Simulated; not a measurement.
Input

```
crystal:
  periodic: [false, false, false]
  atoms:
    - {symbol: In, position_ang: [-1.023532, 0.648056, -0.838195]}
    - {symbol: C, position_ang: [0.807802, -1.647635, 0.756287]}
    - {symbol: N, position_ang: [-1.944740, -0.905034, -1.412339]}
    - {symbol: H, position_ang: [-0.048941, -1.919080, 0.135554]}
    - {symbol: C, position_ang: [0.242078, 2.108782, 0.010631]}
    - {symbol: H, position_ang: [0.499757, -0.977299, 1.560819]}
    - {symbol: H, position_ang: [1.579140, -1.168668, 0.150824]}
    - {symbol: H, position_ang: [1.224449, -2.551903, 1.199384]}
    - {symbol: H, position_ang: [-2.722376, -0.679672, -2.035594]}
    - {symbol: H, position_ang: [0.160431, 2.080985, 1.097518]}
    - {symbol: H, position_ang: [1.274749, 1.913890, -0.279864]}
    - {symbol: H, position_ang: [-0.048916, 3.097479, -0.345026]}
basis:
  gaussian: {orbitals: def2-TZVPP}
hamiltonian: {xc: pbe0, dispersion: d4}
output: {orbitals: {seedname: orbitals}}
```

Run with:

```sh
dft run in.yaml --threads 8 --pin off --events-out ev --progress --plain --max-ram 19148MiB
```

The product side of a reaction path; geometry: PBE0-D4/def2-TZVP; a saddle point, not a minimum; core potentials replace the inner electrons of In.

Method: RKS PBE0-D4/def2-TZVPP.

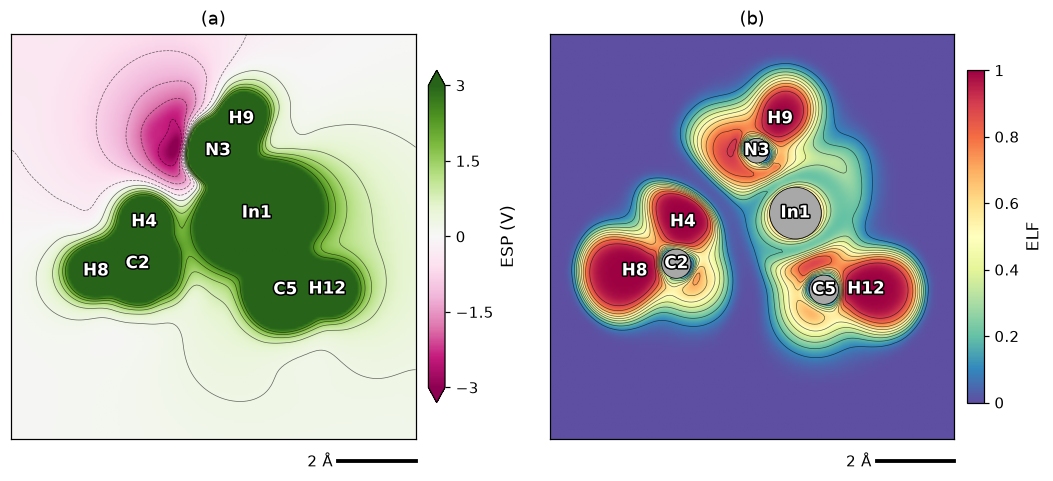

CH₄InN···CH₄. (a) molecular electrostatic potential; (b) electron localisation function on the plane of atoms N3, In1 and C5. Grey discs cover the atomic cores in the ELF map.

Q: What do the fields say about this system?

A: The plane passes through In, C, N and H nuclei.
C2···In1 (3.34 Å): the ELF dips to about 0 between them.
In–N (1.89 Å): the ELF peaks at about 0.75 in the valence shell of N, 0.6 Å from its nucleus, and drops to about 0.20 between the two atoms.
C–In (2.11 Å): the ELF peaks at about 0.90 in the valence shell of C, 0.7 Å from its nucleus, and drops to about 0.20 between the two atoms.
N–H (1.02 Å): the ELF climbs to about 1 towards the hydrogen, as it does in any bond to H (a covalent bond by its length).
C–H (1.09 Å): the ELF climbs to about 1 towards the hydrogen (a covalent bond by its length).
The ELF also peaks beside N3, away from the bonds: lone-pair regions.
Outside the dense part of the complex the potential is most negative (−3.2 V) near N3.

The PBE0-D4/def2-TZVPP run behind this (12 atoms in its input) needed 1.6 s on 8 threads of Arm Neoverse V2. The host was shared, and the program was a development build.
